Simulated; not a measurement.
# Thickness series of a TiC/SiC/Au junction, part 3 of 7

How fast does the current through TiC/SiC/Au fall with each added layer? The lower electrode is TiC rock salt(111), the upper one Au fcc(111); the barrier is SiC wurtzite(0001) (whole bilayers). In the first transport cell, after relaxation, the nearest pair of electrode and barrier is C–C at 2.88 Å, at a slant, too long for a bond, at the lower face and Au–Si at 2.85 Å, at a slant, at the upper one. A gap without bonds adds to the barrier. All share a net of side 3.062 Å, which strains the lower electrode by +0.0 %, the upper one by +4.1 % and the barrier by -0.9 %, against typed lattice constants near PBE's. The first steps treat the bulk electrodes alone.

PBE DFT, plane waves, PAW files (the session's first sound run).

So far: The starting structure; The strained electrode, 6 atoms, electrode TiC rock salt(111); The strained electrode, 3 atoms, electrode Au fcc(111).

### 4. Relaxing the interfaces

System of this step: TiC/SiC/Au. The cell holds 16 atoms: 2 Ti, 6 C, 4 Si and 4 Au. Its edges and angles: a = 3.062 Å, b = 3.062 Å, c = 37.925 Å, α = 90.0°, β = 90.0°, γ = 120.0°. Vacuum lies along c.

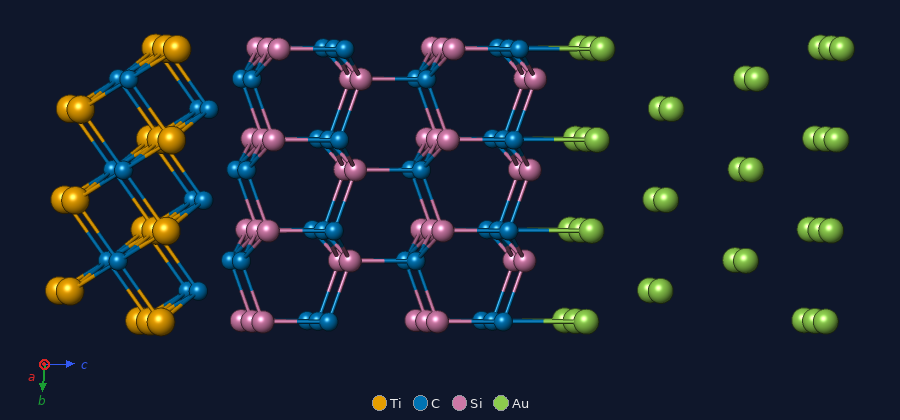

The cell of this step (titanium orange, carbon blue, silicon pink, gold green). 2×3×1 cells are drawn. Some periodic images of atoms are drawn too.

The starting distances are typed guesses, too rough for a quantity that is exponential in distance. A short slab in vacuum serves: only the barrier and the layers next to it are taken over, and later cells can add or drop layers in the barrier's middle. The dipole correction removes the field that unlike faces would set up across the vacuum.

input.yaml

```yaml
crystal:
  lattice:
    - [3.062, 0.0, 0.0]
    - [-1.531, 2.6517697864, 0.0]
    - [0.0, 0.0, 37.9251877946]
  atoms:
    - { symbol: Ti, position: [0.33333333, 0.66666667, 0.2109416054] }
    - { symbol: C, position: [0.66666667, 0.33333333, 0.2438985492] }
    - { symbol: Ti, position: [0.0, 0.0, 0.2768554929] }
    - { symbol: C, position: [0.33333333, 0.66666667, 0.3098124366] }
    - { symbol: C, position: [0.66666667, 0.33333333, 0.3388169074] }
    - { symbol: Si, position: [0.0, 0.0, 0.3553643689] }
    - { symbol: C, position: [0.0, 0.0, 0.406083011] }
    - { symbol: Si, position: [0.66666667, 0.33333333, 0.4226304725] }
    - { symbol: C, position: [0.66666667, 0.33333333, 0.4733491146] }
    - { symbol: Si, position: [0.0, 0.0, 0.4898965761] }
    - { symbol: C, position: [0.0, 0.0, 0.5406152182] }
    - { symbol: Si, position: [0.66666667, 0.33333333, 0.5571626797] }
    - { symbol: Au, position: [0.0, 0.0, 0.6045154192] }
    - { symbol: Au, position: [0.33333333, 0.66666667, 0.6660297443] }
    - { symbol: Au, position: [0.66666667, 0.33333333, 0.7275440694] }
    - { symbol: Au, position: [0.0, 0.0, 0.7890583946] }
kpoints:
  mp_grid: { grid: [8, 8, 1] }
scf:
  occupations: { method: fermi_dirac, width: 0.1 }
  max_iter: 150
hamiltonian:
  xc: pbe
efield:
  axis: 3
  dipole_correction: true
relax:
  f_tol: 0.04
  max_steps: 60
output:
  forces: true
```

Launch:

```sh
$ dft run input.yaml --threads 4 --pin off --max-ram 12288MiB --backend cpu --events-out ev --progress --plain --runs-dir out
```

Numbers of over 12 decimals in the logs are rounded to 6 here.

Log:

```text
[...]
Crystal: 16 atoms, lattice volume = 307.942 Å³
Basis set: ecut = 420 eV, 5971 PW (Γ), exchange–correlation on 48×48×512 points (8 copies of the dense FFT grid, shifted against one another)
Bands: 86, of which v1, the nominal top of the filled ones, is band 70 counted from 1 (69 counted from 0)
Symmetry: 6 space group operations
[...]
k-points: 10 of 64 (time reversal used)
[...]
SCF iter   1: F=—  HF=-61641.665109 eV  |F-HF|=—  |Δ(HF+E_count)|=         —  Δρ=3.76e-2  dr2=2.45e2  ethr=1.77e-3  p=-0.106 e·Å  D=-6.22e-2 V/Å  ΔV_dip=2.36 eV  dr2_dipole=2.72e2  V_vac-E_F(+/−)=6.00/3.65 eV  ⟨swp⟩=7.9  Hψ=4001  notcnv=0  defer=11
efield: sawtooth ramp at fractional position 0.9500 (placed from the atoms, in the widest stretch of the axis that holds none; the zero of the levels goes with the place), width 0.1000; the density the first Hamiltonian is built on has a dipole p = -0.106 e·Å; the dipole correction subtracts the counter field D = -6.22e-2 V/Å, which shifts the + side's vacuum level by +2.36 eV against the − side's; the planar-averaged density in the ramp window peaks in size at 3.3e-5 e/Å³
[...]
SCF iter   2: F=—  HF=-61641.304373 eV  |F-HF|=—  |Δ(HF+E_count)|=   3.61e-1  Δρ=3.47e-2  dr2=7.14e1  ethr=1.77e-3  p=0.008 e·Å  D=4.58e-3 V/Å  ΔV_dip=-0.17 eV  dr2_dipole=5.56e1  V_vac-E_F(+/−)=4.65/4.82 eV  ⟨swp⟩=3.5  Hψ=1420  notcnv=0  defer=17
[...]
SCF iter  12: F=-61639.582755 eV  HF=-61639.582761 eV  |F-HF|=6.35e-6  |Δ(HF+E_count)|=   3.61e-7  Δρ=1.42e-5  dr2=3.91e-6  ethr=2.86e-8  p=-0.038 e·Å  D=-2.22e-2 V/Å  ΔV_dip=0.84 eV  dr2_dipole=2.92e-6  V_vac-E_F(+/−)=5.22/4.38 eV  ⟨swp⟩=5.0  Hψ=2802  notcnv=0
WARN: efield: at this solve's end the planar-averaged density reaches 2.02e-5 e/Å³ inside the ramp window [0.9236, 0.0764] (bound 1e-5 e/Å³); by the running means of the window's planes the mean density over a ramp is at most 1.93e-5 e/Å³, which is held to the bound (the quickstart, § The vacuum guard, A window that rings); the window's nearer edge stands 5.10 Å from this solve's nearest atom along the axis. Its work [...]
SCF 1 converged in 12 iterations: F = -61639.582755 eV  dr2 = 3.91e-6
[...]
relax step   1: F+E_penalty+E_count = -61639.58275480 eV  Δ(F+E_penalty+E_count) = +0.000e0 eV  max|allowed force component| = 2.895e0 eV/Å  Δτ_max = 0.0000 Å  (12 SCF iters, dr2 threshold 4.00e-5 eV, accepted)
[...]
SCF iter   1: F=—  HF=-61641.097581 eV  |F-HF|=—  |Δ(HF+E_count)|=         —  Δρ=1.72e-2  dr2=8.73e0  ethr=3.10e-3  p=-0.038 e·Å  D=-2.22e-2 V/Å  ΔV_dip=0.84 eV  dr2_dipole=8.62e0  V_vac-E_F(+/−)=5.37/4.53 eV  ⟨swp⟩=5.7  Hψ=2563  notcnv=0  defer=14
efield: sawtooth ramp at fractional position 0.9500 (handed on by an earlier solve), width 0.1000; the density the first Hamiltonian is built on has a dipole p = -0.038 e·Å; the dipole correction subtracts the counter field D = -2.22e-2 V/Å, which shifts the + side's vacuum level by +0.84 eV against the − side's; the planar-averaged density in the ramp window peaks in size at 2.1e-5 e/Å³
[...]
SCF iter   2: F=—  HF=-61640.911471 eV  |F-HF|=—  |Δ(HF+E_count)|=   1.86e-1  Δρ=8.27e-3  dr2=3.54e-1  ethr=3.10e-3  p=-0.035 e·Å  D=-2.06e-2 V/Å  ΔV_dip=0.78 eV  dr2_dipole=2.80e-2  V_vac-E_F(+/−)=5.21/4.43 eV  ⟨swp⟩=2.0  Hψ=1095  notcnv=0  defer=24
[...]
SCF iter   8: F=-61640.859279 eV  HF=-61640.859348 eV  |F-HF|=6.91e-5  |Δ(HF+E_count)|=   6.04e-7  Δρ=8.66e-5  dr2=9.41e-5  ethr=7.14e-8  p=-0.036 e·Å  D=-2.13e-2 V/Å  ΔV_dip=0.81 eV  dr2_dipole=3.81e-8  V_vac-E_F(+/−)=5.19/4.38 eV  ⟨swp⟩=3.9  Hψ=3563  notcnv=0
[...]
SCF 2 converged in 8 iterations: F = -61640.859279 eV  dr2 = 9.41e-5
[...]
relax step   2: F+E_penalty+E_count = -61640.85927938 eV  Δ(F+E_penalty+E_count) = -1.277e0 eV  max|allowed force component| = 2.242e0 eV/Å  Δτ_max = 0.1989 Å  (8 SCF iters, dr2 threshold 1.00e-4 eV, accepted)
SCF iter   1: F=—  HF=-61641.648924 eV  |F-HF|=—  |Δ(HF+E_count)|=         —  Δρ=1.47e-2  dr2=1.17e1  ethr=3.10e-3  p=-0.036 e·Å  D=-2.13e-2 V/Å  ΔV_dip=0.81 eV  dr2_dipole=1.34e1  V_vac-E_F(+/−)=5.39/4.59 eV  ⟨swp⟩=4.9  Hψ=2288  notcnv=0  defer=10
[...]
SCF iter   8: F=-61641.419761 eV  HF=-61641.419807 eV  |F-HF|=4.58e-5  |Δ(HF+E_count)|=   5.56e-6  Δρ=5.27e-5  dr2=3.73e-5  ethr=7.14e-8  p=-0.036 e·Å  D=-2.12e-2 V/Å  ΔV_dip=0.80 eV  dr2_dipole=1.17e-5  V_vac-E_F(+/−)=5.17/4.36 eV  ⟨swp⟩=3.3  Hψ=2910  notcnv=0
[...]
SCF 3 converged in 8 iterations: F = -61641.419761 eV  dr2 = 3.73e-5
relax step   3: F+E_penalty+E_count = -61641.41976136 eV  Δ(F+E_penalty+E_count) = -5.605e-1 eV  max|allowed force component| = 1.350e0 eV/Å  Δτ_max = 0.1987 Å  (8 SCF iters, dr2 threshold 1.00e-4 eV, accepted)
[...]
relax step   4: F+E_penalty+E_count = -61641.75725726 eV  Δ(F+E_penalty+E_count) = -3.375e-1 eV  max|allowed force component| = 1.060e0 eV/Å  Δτ_max = 0.2000 Å  (7 SCF iters, dr2 threshold 1.00e-4 eV, accepted)
[...]
relax step   5: F+E_penalty+E_count = -61641.94673800 eV  Δ(F+E_penalty+E_count) = -1.895e-1 eV  max|allowed force component| = 4.205e-1 eV/Å  Δτ_max = 0.1869 Å  (9 SCF iters, dr2 threshold 1.00e-4 eV, accepted)
[...]
relax step   6: F+E_penalty+E_count = -61641.98170452 eV  Δ(F+E_penalty+E_count) = -3.497e-2 eV  max|allowed force component| = 2.461e-1 eV/Å  Δτ_max = 0.1784 Å  (9 SCF iters, dr2 threshold 2.78e-5 eV, accepted)
[...]
relax step   7: F+E_penalty+E_count = -61641.99778871 eV  Δ(F+E_penalty+E_count) = -1.608e-2 eV  max|allowed force component| = 1.573e-1 eV/Å  Δτ_max = 0.0837 Å  (8 SCF iters, dr2 threshold 9.53e-6 eV, accepted)
[...]
relax step   8: F+E_penalty+E_count = -61642.00115454 eV  Δ(F+E_penalty+E_count) = -3.366e-3 eV  max|allowed force component| = 3.588e-2 eV/Å  Δτ_max = 0.0155 Å  (6 SCF iters, dr2 threshold 8.48e-6 eV, accepted)
[...]
SCF iter   5: F=-61642.001157 eV  HF=-61642.001157 eV  |F-HF|=4.15e-8  |Δ(HF+E_count)|=   1.54e-8  Δρ=2.60e-6  dr2=6.18e-8  ethr=7.14e-11  p=-0.041 e·Å  D=-2.38e-2 V/Å  ΔV_dip=0.90 eV  dr2_dipole=3.76e-10  V_vac-E_F(+/−)=5.12/4.21 eV  ⟨swp⟩=4.8  Hψ=2875  notcnv=0
[...]
SCF 9 converged in 5 iterations: F = -61642.001157 eV  dr2 = 6.18e-8
relax step   9: F+E_penalty+E_count = -61642.00115715 eV  Δ(F+E_penalty+E_count) = -2.606e-6 eV  max|allowed force component| = 3.575e-2 eV/Å  Δτ_max = 0.0000 Å  (5 SCF iters, accepted)
SCF converged after 5 iterations
Free energy (F): -61642.001157 eV
[...]
Internal energy: -61641.762942 eV  (E = F + TS)
E sigma→0 (E₀):  -61641.882049 eV
Entropy (-TS):   -0.238216 eV (-14.888 meV/atom)
Fermi energy:    7.482443 eV
Dipole field:    D = -0.023780 V/Å  (p = -0.040469 e·Å, saw-weighted, corrected)
Work function:   Φ+ = 5.1178 eV   Φ− = 4.2152 eV
Levels:          The Fermi level and band energies are counted from a zero that moves with the ramp; work functions are not
Vacuum region:   at the solve's end the planar-averaged density reaches 7.77e-5 e/Å³ inside the ramp window [0.9236, 0.0764] (bound 1e-5 e/Å³)
[...]
--- Forces (eV/Å), atoms counted from 1 ---
  atom   1  Ti    -0.00000000     0.00000000     0.00263073
  atom   2  C      0.00000000    -0.00000000    -0.00590747
  atom   3  Ti     0.00000000     0.00000000     0.00728101
  atom   4  C      0.00000000     0.00000000    -0.01995868
  atom   5  C      0.00000000     0.00000000    -0.01416557
  atom   6  Si     0.00000000    -0.00000000     0.01584910
  atom   7  C      0.00000000    -0.00000000    -0.01558466
  atom   8  Si     0.00000000     0.00000000     0.03575533
  atom   9  C      0.00000000     0.00000000    -0.00394684
  atom  10  Si     0.00000000    -0.00000000    -0.00943278
  atom  11  C      0.00000000    -0.00000000     0.02191909
  atom  12  Si     0.00000000     0.00000000    -0.01620560
  atom  13  Au     0.00000000     0.00000000    -0.00076960
  atom  14  Au     0.00000000     0.00000000     0.00453803
  atom  15  Au    -0.00000000     0.00000000    -0.00022240
  atom  16  Au    -0.00000000     0.00000000    -0.00169558
  max |Σ_I F_I| component: 8.41e-5 eV/Å
--- Relaxed structure (9 steps of the walk, 9 accepted, 0 SCFs on fresh bases) ---
  F+E_penalty+E_count = -61642.00115715 eV   max|allowed force component| = 3.575e-2 eV/Å
  atoms:
    - { symbol: Ti, position: [0.333333, 0.666667, 0.197520] }
    - { symbol: C, position: [0.666667, 0.333333, 0.221793] }
    - { symbol: Ti, position: [-4.433412640067721e-17, 3.4694469519536247e-17, 0.262448] }
    - { symbol: C, position: [0.333333, 0.666667, 0.286366] }
    - { symbol: C, position: [0.666667, 0.333333, 0.346161] }
    - { symbol: Si, position: [-3.714486244319145e-17, 3.469446951953623e-17, 0.356641] }
    - { symbol: C, position: [-3.6406790395219457e-17, 3.469446951953616e-17, 0.408970] }
    - { symbol: Si, position: [0.666667, 0.333333, 0.424342] }
    - { symbol: C, position: [0.666667, 0.333333, 0.475473] }
    - { symbol: Si, position: [-3.7039937644616784e-17, 3.469446951953615e-17, 0.491403] }
    - { symbol: C, position: [-3.688411623738575e-17, 3.469446951953614e-17, 0.542461] }
    - { symbol: Si, position: [0.666667, 0.333333, 0.559986] }
    - { symbol: Au, position: [-3.115337742584135e-17, 3.469446951953615e-17, 0.618864] }
    - { symbol: Au, position: [0.333333, 0.666667, 0.680577] }
    - { symbol: Au, position: [0.666667, 0.333333, 0.739867] }
    - { symbol: Au, position: [-3.2851645556005664e-17, 3.469446951953615e-17, 0.799702] }
```

Run time: 55 s. Hardware: 4 threads of Arm Neoverse V1, shared host; peak memory 0.95 GiB; 3.6 min of CPU time.

Relaxation path:

| step | energy less that of the first step (eV) | largest force component (eV/Å) |
| --- | --- | --- |
| 1 | 0.0000 | 2.8955 |
| 2 | -1.2765 | 2.2416 |
| 3 | -1.8370 | 1.3497 |
| 4 | -2.1745 | 1.0599 |
| 5 | -2.3640 | 0.4205 |
| 6 | -2.3989 | 0.2461 |
| 7 | -2.4150 | 0.1573 |
| 8 | -2.4184 | 0.0359 |
| 9 | -2.4184 | 0.0357 |

Forces are held to the 6 operations that the run works with; a distortion that breaks them can't arise in this run.

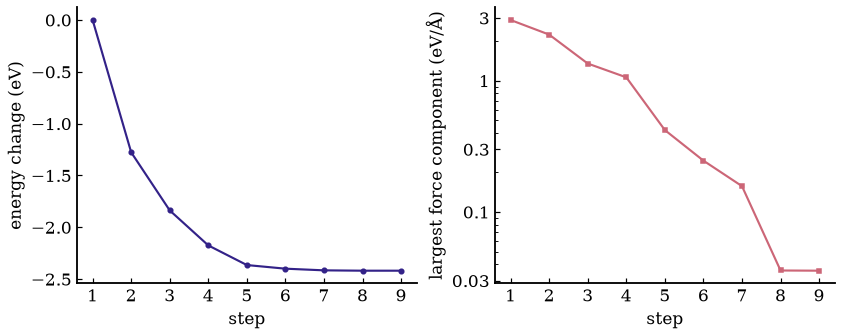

Energy and largest force along the relaxation.

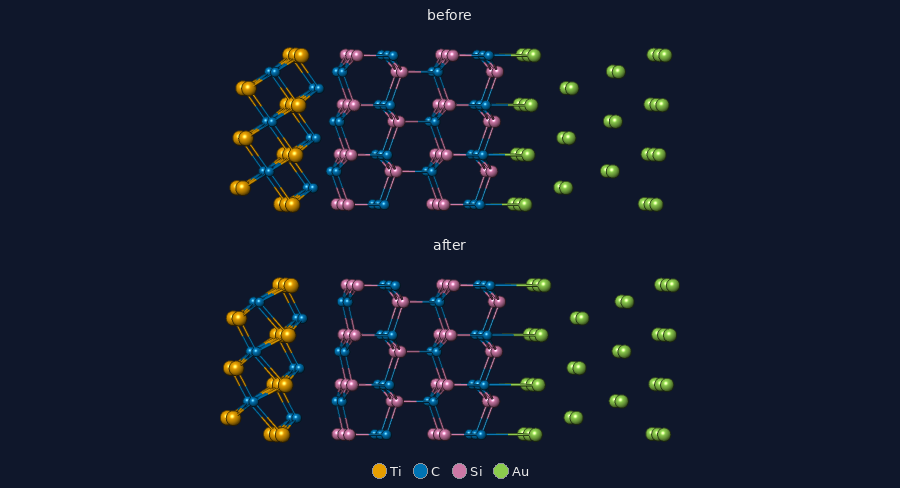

Before and after, at one scale.

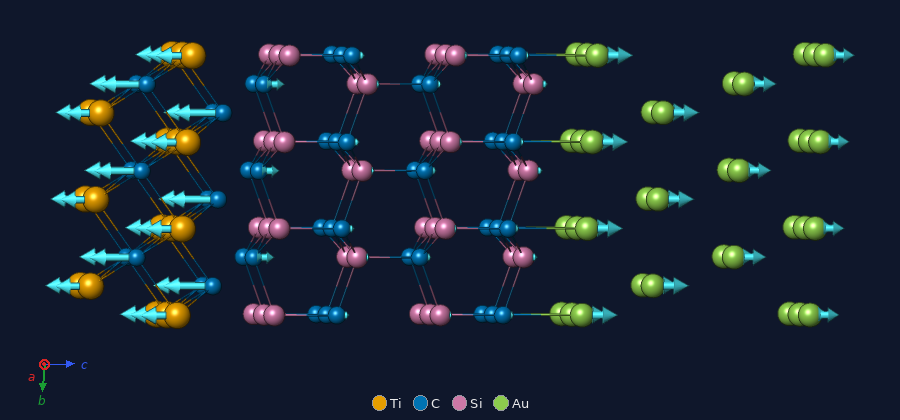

Displacements in the relaxation, exaggerated; the longest in the cell stands for 0.89 Å. 2×3×1 cells are drawn. Some periodic images of atoms are drawn too.

The atoms that moved most (Å):

| atom | dx | dy | dz | length |
| --- | --- | --- | --- | --- |
| C4 | 0.000 | 0.000 | -0.889 | 0.889 |
| C2 | 0.000 | 0.000 | -0.838 | 0.838 |
| Au14 | 0.000 | 0.000 | 0.552 | 0.552 |
| Ti3 | 0.000 | 0.000 | -0.546 | 0.546 |
| Au13 | 0.000 | 0.000 | 0.544 | 0.544 |
| Ti1 | 0.000 | 0.000 | -0.509 | 0.509 |
| Au15 | 0.000 | 0.000 | 0.467 | 0.467 |
| Au16 | 0.000 | 0.000 | 0.404 | 0.404 |

The relaxed structure:

```cif
data_structure
_symmetry_space_group_name_H-M 'P 1'
_symmetry_Int_Tables_number 1
_cell_length_a 3.0620
_cell_length_b 3.0620
_cell_length_c 37.9252
_cell_angle_alpha 90.000
_cell_angle_beta 90.000
_cell_angle_gamma 120.000
_cell_volume 307.94
loop_
_atom_site_label
_atom_site_type_symbol
_atom_site_fract_x
_atom_site_fract_y
_atom_site_fract_z
_atom_site_occupancy
Ti1 Ti 0.33333 0.66667 0.19752 1
C2 C 0.66667 0.33333 0.22179 1
Ti3 Ti 0.00000 0.00000 0.26245 1
C4 C 0.33333 0.66667 0.28637 1
C5 C 0.66667 0.33333 0.34616 1
Si6 Si 0.00000 0.00000 0.35664 1
C7 C 0.00000 0.00000 0.40897 1
Si8 Si 0.66667 0.33333 0.42434 1
C9 C 0.66667 0.33333 0.47547 1
Si10 Si 0.00000 0.00000 0.49140 1
C11 C 0.00000 0.00000 0.54246 1
Si12 Si 0.66667 0.33333 0.55999 1
Au13 Au 0.00000 0.00000 0.61886 1
Au14 Au 0.33333 0.66667 0.68058 1
Au15 Au 0.66667 0.33333 0.73987 1
Au16 Au 0.00000 0.00000 0.79970 1
```

Numbers from this step:

```yaml
free_energy: -61642.0012 eV
fermi_energy: 7.482 eV
```

The largest force component on a free atom ends at 0.036 eV/Å. At one or more of this run's solves the program warned of density in the dipole ramp over its bound, where dipole, forces and levels can be off.

(Part 3 of 7 ends here.)

[Logs are printed without paths, hosts, clocks, repeated set-up lines and the standing remarks that a program may print on its own settings, such as how far it seeks lower states.]

[Hosts, paths, dates, database ids (printed as entryN), source tags and the programs' standing remarks are cut or masked in the printed files.]
